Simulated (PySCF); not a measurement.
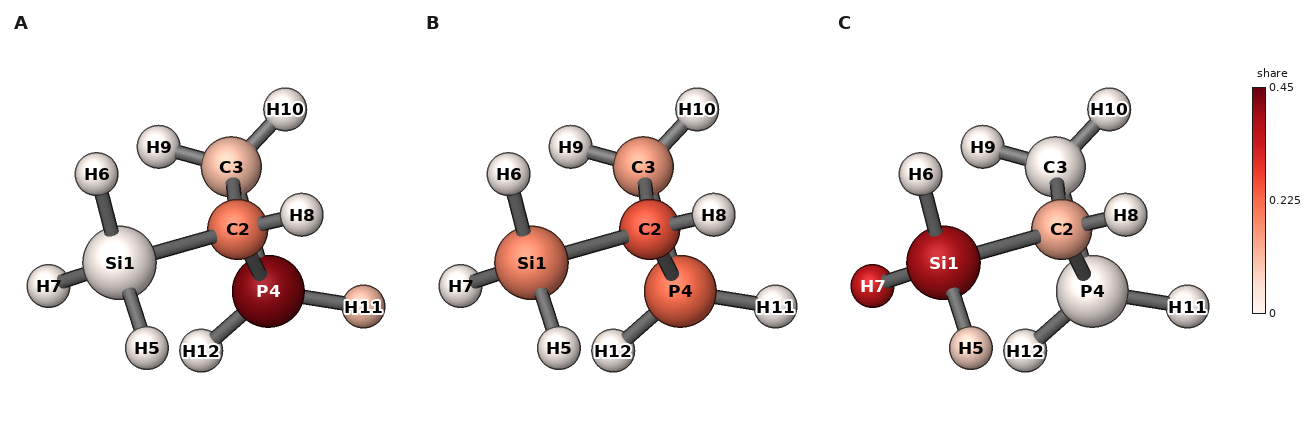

Each panel colours the atoms by their Löwdin share in one orbital (up to four of the largest shares; other atoms are shown as zero). State: charge +1, singlet. The geometry was computed by an optimisation with GFN2-xTB. No frequency run is at hand to confirm it as a minimum. Level of theory: ωB97X-D/def2-SVPD (PySCF 2.14.0).

Question: The panels show the HOMO−2, HOMO, LUMO, in some order. Which is which?

Answer: A: LUMO, −4.07 eV; P4 0.41, C2 0.20, H11 0.10, C3 0.10
B: HOMO, −15.64 eV; C2 0.25, P4 0.22, Si1 0.18, C3 0.15
C: HOMO−2, −16.14 eV; Si1 0.37, H7 0.33, C2 0.13, H5 0.07

The geometry is semi-empirical. Around P, Si such bond lengths and angles can be off by a tenth of an ångström or more and by several degrees, and values that hang on the shape move with them.

Cost: the TDDFT wB97X-D/def2-SVPD run behind this (12 atoms in its input) took 48 s on one thread (processor not recorded).
